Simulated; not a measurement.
# Te3As2 (quintuple layer): band gap by G0W0 on HSE06, part 2 of 2

Aim: the quasiparticle gap of Te3As2 (quintuple layer), starting from HSE06.

HSE06, then G0W0 on it, plane waves, PAW. Known limits of the many-body steps: not at the basis limit; coarse mesh for a sheet; no spin-orbit coupling.

So far. Step 2 (The starting point: HSE06): The gap is indirect, with the least direct gap 0.07 eV higher.

In doubt: masses and optical values from hybrid runs of this build are listed as unsure, which bears on the screening that GW takes from such a start.

## Step 3: One-shot GW

Now the one-shot GW correction: screening in the RPA, then the self-energy of the levels asked for. This step takes PAW set soft_1 files.

This step: G0W0 on HSE06, plane waves, PAW; PAW set soft_1.

The input, input.yaml:

```yaml
crystal:
  lattice:
    - [4.0679918065, 0.0, 0.0]
    - [-2.0339959032, 3.5229842468, 0.0]
    - [0.0, 0.0, 37.1]
  atoms:
    - { symbol: Te, position: [0.0, 0.0, 0.5] }
    - { symbol: As, position: [0.3333333333, 0.6666666667, 0.5501909022] }
    - { symbol: As, position: [0.6666666667, 0.3333333333, 0.4498090978] }
    - { symbol: Te, position: [0.6666666667, 0.3333333333, 0.5934760859] }
    - { symbol: Te, position: [0.3333333333, 0.6666666667, 0.4065239141] }
  periodic: [true, true, false]
kpoints:
  mp_grid: { grid: [6, 6, 1] }
hamiltonian:
  xc: hse06
  pseudopotentials: { kind: paw, paw: { folder: soft_1 } }
scf:
  occupations: { method: fixed }
gw:
  n_empty_bands: 294
  ecut_chi: 39.0
  qp_bands: [v2, c2]
  qp_kpoints: band_edges
  screening: { model: contour_deformation }
```

Launch:

```
$ dft run input.yaml --threads 4 --pin off --max-ram 17510MiB --backend cpu --events-out ev --progress --plain --runs-dir out
```

Numbers of over 12 decimals in the logs are rounded to 6 here.

Output:

```text
[...]
Crystal: 5 atoms, lattice volume = 531.698 Å³
Basis set: ecut = 420 eV, 10407 PW (Γ)
Bands: 47, of which v1, the nominal top of the filled ones, is band 39 counted from 1 (38 counted from 0)
Symmetry: 12 space group operations
[...]
k-points: 7 of 36
[...]
SCF iter   7: F=-30652.428507 eV  HF=-30652.428535 eV  |F-HF|=2.79e-5  |Δ(HF+E_count)|=   3.46e-5  Δρ=1.17e-4  dr2=5.33e-5  ethr=3.45e-7  ⟨swp⟩=2.9  Hψ=736  notcnv=0
SCF 1 stopped early in 7 iterations: F = -30652.428507 eV  dr2 = 5.33e-5
[...]
Frozen-core exchange: fock
SCF iter   1: F=—  HF=-30667.530483 eV  |F-HF|=—  |Δ(HF+E_count)|=         —  Δρ=2.75e-3  dr2=5.18e-2  ethr=6.83e-7  ⟨swp⟩=12.7  Hψ=1792  notcnv=0
[...]
SCF iter   6: F=-30667.520296 eV  HF=-30667.520297 eV  |F-HF|=7.44e-7  |Δ(HF+E_count)|=   3.82e-6  Δρ=6.82e-6  dr2=2.68e-6  ethr=3.86e-8  ⟨swp⟩=3.0  Hψ=742  notcnv=0
SCF 2 stopped early in 6 iterations: F = -30667.520296 eV  dr2 = 2.68e-6
hybrid outer 1: dexx = +1.666e-2 eV, tail = 1.33e-4 eV
[...]
Frozen-core exchange: fock
SCF iter   1: F=—  HF=-30667.520169 eV  |F-HF|=—  |Δ(HF+E_count)|=         —  Δρ=1.81e-5  dr2=7.02e-6  ethr=8.56e-7  ⟨swp⟩=2.4  Hψ=734  notcnv=0
[...]
SCF iter   3: F=-30667.520174 eV  HF=-30667.520174 eV  |F-HF|=2.44e-8  |Δ(HF+E_count)|=   8.95e-7  Δρ=3.78e-6  dr2=5.81e-8  ethr=4.14e-10  ⟨swp⟩=4.4  Hψ=1030  notcnv=0  defer=3
SCF 3 converged in 3 iterations: F = -30667.520174 eV  dr2 = 5.81e-8
[...]
NSCF: frozen V_eff on 7 k-points
Exchange-term sweep: 0 of 7 (spin, k) points
Exchange-term sweep: 1 of 7 (spin, k) points, by pair densities for want of memory
Exchange-term sweep: 2 of 7 (spin, k) points, by pair densities for want of memory
Exchange-term sweep: 3 of 7 (spin, k) points, by pair densities for want of memory
Exchange-term sweep: 4 of 7 (spin, k) points, by pair densities for want of memory
Exchange-term sweep: 5 of 7 (spin, k) points, by pair densities for want of memory
Exchange-term sweep: 6 of 7 (spin, k) points, by pair densities for want of memory
Exchange-term sweep: 7 of 7 (spin, k) points, by pair densities for want of memory
G₀W₀ screening: q 1/7
[... further progress lines ...]
[...]
Free energy (F): -30667.520174 eV
Frozen-core exchange: fock
[...]
Internal energy: -30667.520174 eV  (E = F + TS)
E sigma→0 (E₀):  -30667.520174 eV
Fermi energy:    -5.295902 eV
[...]
--- Band table (eV; the first three rows and the last of 7) ---
  k-point 0: bands = [... 35 lower, -6.5481, -5.8960, -5.6919, -5.6919, -4.0278, -3.8588, -3.8588]
  k-point 1: bands = [... 35 lower, -7.2307, -5.8385, -5.5607, -5.2959, -3.7520, -3.4662, -3.2434]
  k-point 2: bands = [... 35 lower, -7.6709, -6.6373, -5.9164, -5.8374, -3.5873, -3.0888, -2.8900]
  k-point 6: bands = [... 35 lower, -8.5953, -6.8801, -5.8732, -5.8732, -3.2803, -2.6232, -2.6232]
  the weakly bound empty levels are not read free of the cell's end (exact_exchange)
  guard bands above this table: 5 of the run's 47 bands. The solve was not asked for them (output.publish_guard_bands: true or output.eigenvalues: true publishes all)
--- G₀W₀: contour deformation, 6 samples at zero and on the imaginary axis and 1 off it, 36 q-points, 294 empty bands' worth ---
  eigenvalues of the whole cell's RPA ε∞ on this k-mesh (on a slab, of 1 + 4πα/V) = 1.2479, 9.5648, 9.5648; static W/v taken at q = 0 is 0.276537
  gw.qp_kpoints: band_edges: 7 of 7 stored k-points solved, in 1 pass; an edge of the gap read off the rows below is read off those points alone
    ik  band        ε_KS         Σx   Σc(E_QP)       V_xc       Z   E_QP_lin       E_QP  E_QP is
     0    38     -5.6919   -15.0484     1.1728   -14.2584  0.7367    -5.3127    -5.3091  root
     0    39     -5.6919   -15.0484     1.1728   -14.2584  0.7367    -5.3127    -5.3091  root
     0    40     -4.0278   -10.3105    -2.8652   -13.5732  0.7503    -3.6263    -3.6304  root
     0    41     -3.8588   -10.9214    -2.2545   -13.5956  0.7381    -3.4345    -3.4390  root
     1    38     -5.5607   -15.2328     1.2086   -14.4243  0.7371    -5.1644    -5.1607  root
     1    39     -5.2959   -14.8540     0.8745   -14.3640  0.7399    -4.9146    -4.9114  root
     1    40     -3.7520   -10.3931    -2.6959   -13.4777  0.7450    -3.3593    -3.3633  root
     1    41     -3.4662   -10.9252    -2.4249   -13.7691  0.7350    -3.0422    -3.0472  root
     2    38     -5.9164   -14.0097     0.8218   -13.5086  0.7330    -5.5983    -5.5957  root
     2    39     -5.8374   -15.1172     1.3225   -14.1810  0.7325    -5.4549    -5.4511  root
     2    40     -3.5873    -9.8364    -2.8335   -13.0087  0.7435    -3.2453    -3.2485  root
     2    41     -3.0888   -10.6904    -2.6420   -13.7280  0.7299    -2.6881    -2.6933  root
     3    38     -6.2486   -14.4344     1.2228   -13.5419  0.7260    -5.9216    -5.9183  root
     3    39     -6.0218   -15.0723     1.3934   -14.0594  0.7293    -5.6452    -5.6413  root
     3    40     -3.9568    -9.4799    -2.6928   -12.4771  0.7448    -3.6498    -3.6523  root
     3    41     -3.0478   -10.5075    -2.6964   -13.5846  0.7294    -2.6620    -2.6670  root
     4    38     -5.7602   -14.3316     0.8976   -13.7792  0.7339    -5.4179    -5.4150  root
     4    39     -5.4892   -14.8199     0.9153   -14.2850  0.7384    -5.1121    -5.1088  root
     4    40     -3.6235   -10.4951    -2.5233   -13.4067  0.7427    -3.2311    -3.2352  root
     4    41     -3.1651    -9.8911    -2.7924   -13.0138  0.7334    -2.8314    -2.8349  root
     5    38     -6.1049   -14.8259     1.3691   -13.8170  0.7269    -5.7484    -5.7447  root
     5    39     -5.6472   -14.7131     0.9969   -14.0847  0.7358    -5.2820    -5.2787  root
     5    40     -3.7034    -9.7004    -2.6069   -12.6250  0.7424    -3.3829    -3.3857  root
     5    41     -2.8126    -9.9753    -2.9378   -13.2480  0.7265    -2.4732    -2.4777  root
     6    38     -5.8732   -14.6791     1.1978   -13.8365  0.7315    -5.5214    -5.5181  root
     6    39     -5.8732   -14.6791     1.1978   -13.8365  0.7315    -5.5214    -5.5181  root
     6    40     -3.2803    -9.3969    -2.8915   -12.5842  0.7375    -2.9818    -2.9845  root
     6    41     -2.6232   -10.0375    -2.9990   -13.3737  0.7224    -2.2827    -2.2862  root
```

Run time: 15 min. Hardware: 4 threads of Arm Neoverse V2, shared host; peak memory 8.7 GiB.

This step gave:

```
bands summed                                 : 333
plane waves in the screening matrix          : 277
q-points in the mesh                         : 36
G0W0 gap on the mesh                         : 1.259 eV
k of the valence top                         : 0, 0.1667, 0
k of the conduction bottom                   : 0, -0.5, 0
starting gap on the mesh                     : 1.268 eV
Z at the valence top                         : 0.7399
Z at the conduction bottom                   : 0.7448
least direct G0W0 gap on the computed points : 1.548 eV
```

The gap on the mesh goes from 1.27 eV to 1.26 eV, a correction of −0.01 eV, though a band edge has moved to another state. The start differs from the 1.00 eV found before because this mesh misses an edge.

Limits: finite bands, cutoff and mesh; coarse mesh for a sheet; no spin-orbit coupling. v1 is the top filled band, c1 the lowest empty one. Levels before and after the correction, in eV, zero at the valence-band top of each column:

```
       conduction bottom  valence top
HSE06               1.27         0.00
 G0W0               1.26         0.00
```

```
                level  occupation  energy (eV)
HSE06  (0 0.167 0) v2           2       -0.265
HSE06  (0 0.167 0) v1           2        0.000
HSE06  (0 0.167 0) c1           0        1.544
HSE06  (0 0.167 0) c2           0        1.830
HSE06   (0 -0.5 0) v2           2       -0.953
HSE06   (0 -0.5 0) v1           2       -0.726
HSE06   (0 -0.5 0) c1           0        1.339
HSE06   (0 -0.5 0) c2           0        2.248
 G0W0  (0 0.167 0) v2           2       -0.249
 G0W0  (0 0.167 0) v1           2        0.000
 G0W0  (0 0.167 0) c1           0        1.548
 G0W0  (0 0.167 0) c2           0        1.864
 G0W0   (0 -0.5 0) v2           2       -1.007
 G0W0   (0 -0.5 0) v1           2       -0.730
 G0W0   (0 -0.5 0) c1           0        1.259
 G0W0   (0 -0.5 0) c2           0        2.244
```

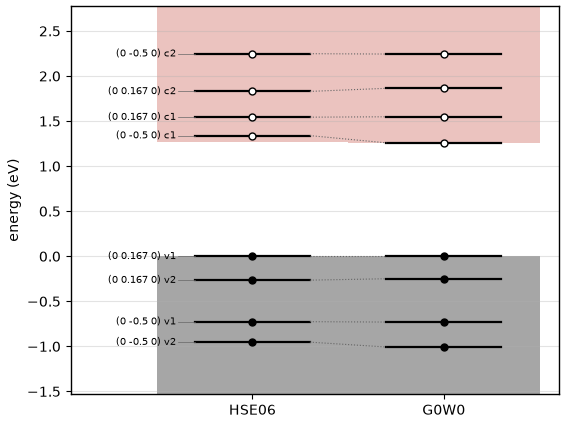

Levels before and after the correction. Shaded: valence and conduction bands. Filled marks are occupied levels, open marks empty ones.

The parts of the quasiparticle energy at the two band edges (eV; QP = start + Σx + Σc − Vxc):

```
 run               edge  start      Σx     Σc     Vxc     Z     QP
G0W0        valence top  -5.30  -14.85   0.87  -14.36  0.74  -4.91
G0W0  conduction bottom  -3.96   -9.48  -2.69  -12.48  0.74  -3.65
```

For a hybrid start, Vxc holds its share of exact exchange. Where G0W0 reorders the edges (G0W0), the two states listed lie further apart at the start than the starting gap.

## Step 4: Results

```yaml
hse06_gap: 1.00 eV, indirect
g0w0_gap_on_the_mesh: 1.26 eV, from k = (0.000, 0.167, 0.000) to k = (0.000, -0.500, 0.000)
gw_settings: 6×6×1 mesh, 294 empty bands, screening to 39 eV, PAW set soft_1 files
known_limits: not at the basis limit; coarse mesh for a sheet; no spin-orbit coupling
```

In words: G0W0 changes the gap by −0.01 eV, from 1.27 eV to 1.26 eV on the mesh. The two states that bound the G0W0 gap shift by +0.38 and +0.30 eV on the run's own scale; in a sheet such absolute shifts are far from their band limit. G0W0 reorders the edges: its gap runs from (0.000, 0.167, 0.000) to (0.000, -0.500, 0.000), states that lie 1.34 eV apart in HSE06. Like for like they move by −0.08 eV; the correction varies over the zone, so a rigid shift is only rough here. Z is 0.74 and 0.74 at the edges, as usual for well-defined quasiparticles. The GW step took 15 min, about 10 times the 87 s of the HSE06 step. Bands and cutoff are finite, so the gap is not at the basis limit. The miss can reach some tenths of an eV and take either sign; the mesh is an error of its own. Mesh or cutoff lie under what a gap needs, so these runs test behaviour and cost; their gaps are not to be quoted. The mesh in the plane is coarse for a sheet; gap and any exciton binding can still move on denser ones. The many-body steps are scalar-relativistic: spin-orbit coupling is not in them.

[Paths, hosts, dates, memory and timing lines, banners, echoed tables and standing remarks are left out of the program output.]

[Logs are printed without paths, hosts, clocks, repeated set-up lines and the standing remarks that a program may print on its own settings, such as how far it seeks lower states.]

[Runs of the session that timed out or met a known fault of the program may be left out.]

[Cells called generated may have been cut or substituted from an entry of the Crystallography Open Database or the Materials Project.]

[Hosts, paths, dates, database ids (printed as entryN), source tags and the programs' standing remarks are cut or masked in the printed files.]
